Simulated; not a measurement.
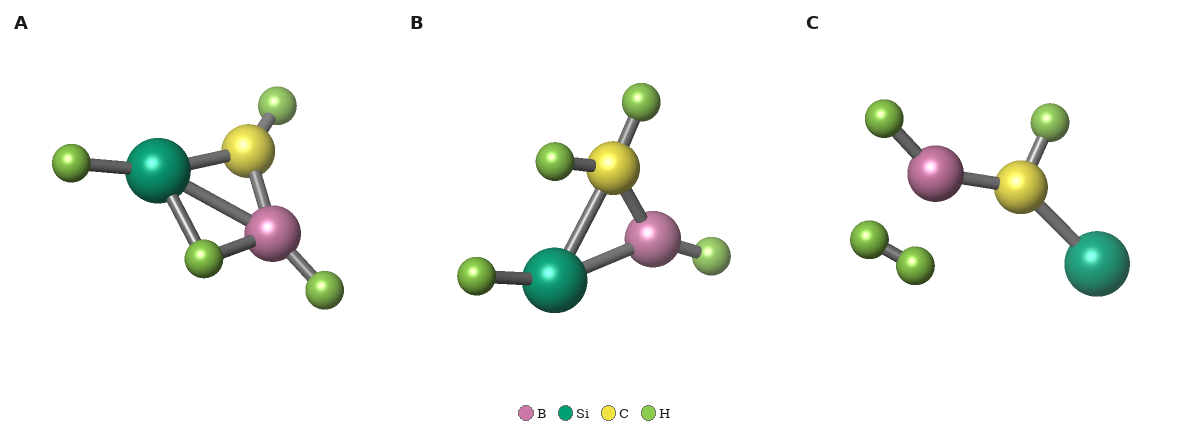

3 stationary structures of one formula. Charge +1, singlet. Geometries: PBE-D4/def2-SVP. Electronic energies: PBE-D4/def2-SVP, without zero-point energy. No frequency run is at hand to confirm each as a minimum. Each is one conformer, not always the lowest.

Which structure is the most stable?

Answer. A is lowest (Cs); B lies 11.0 kcal/mol above it (Cs), C lies 25.4 kcal/mol above it.

Time and hardware: 3 timed runs behind this (inputs of 7 atoms) needed 11 to 14 s of wall time each, on 2 threads of Arm Neoverse V2. The hosts were shared with other jobs. The program was a development build.
